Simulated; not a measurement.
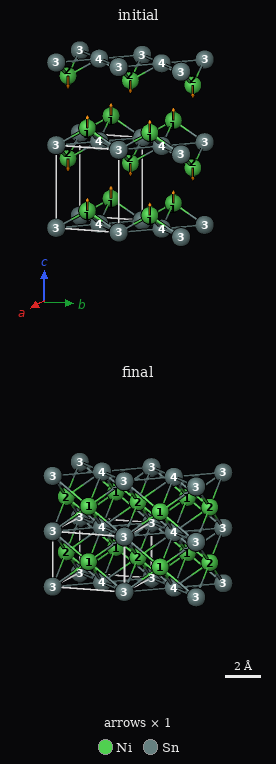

The structure of a crystal of NiSn (built on the litharge_129 type) (coarse preliminary run) before (top) and after (bottom) a relaxation, at one scale. The orange arrows give the displacements (the part carried along by the change of the cell is left out), at their true length.

The picture is a ball-and-stick view of the cell of the calculation, repeated 1 × 2 × 2 with one cell outlined, seen slightly off an axis.

Case: litharge type (P4/nmm, No. 129).

These are results of DFT PBE, scalar-relativistic, plane waves, PAW, not measurements. Set-up: plane-wave cutoff 420 eV; k-point mesh 4 × 4 × 4; occupations gaussian; smearing width 0.1 eV; no spin polarisation; cell and atoms relaxed; force threshold 0.04 eV/Å; at most 70 steps.

**What changed between the two?**

The largest moves relative to the cell, 0.87 Å, are those of Ni1 and Ni2. Ni1 goes along +c. Sn stays in place. Cell: a = b 3.888 → 4.468 Å (+14.9 %), c 4.913 → 3.291 Å (−33.0 %). Volume −11.5 %. Among the contacts that change: Ni1–Sn3 4.231 → 2.775 Å, Ni1–Sn3 (another image) 2.261 → 2.775 Å, Sn3–Sn4 2.749 → 3.159 Å. Among the angles between lasting bonds that change: Sn3–Ni1–Sn3 118.6° → 107.3°, Sn3–Ni1–Sn4 74.9° → 69.4°. The space group (tolerance 0.01 Å) goes from P4/nmm (No. 129) to P4/mmm (No. 123). The energy falls by 1367 meV per atom in 11 accepted moves (14 points after the start). The largest force component goes from 6.4 to 0.00039 eV/Å. The pressure goes from 48.45 to 0.09 GPa. The line search rejected the trial step at point 9 of the run. The SCF was repeated twice at an unchanged geometry on a basis and grid sized afresh for the cell, which shifted the energy by 9.9 meV per atom at most.

Limits of the set-up: the k-point mesh is coarse for a cell with partly filled bands.

Run time: the PBE cell relaxation behind this (4 atoms in its input) took 75 s (wall time) on one thread of Arm Neoverse V1, with a peak memory of 0.36 GiB. The command was `dft run input.yaml --threads 1 --pin off --max-ram 2560MiB --backend cpu --events-out ev --progress --plain --runs-dir out`. The host was shared with other jobs. The program was a development build.
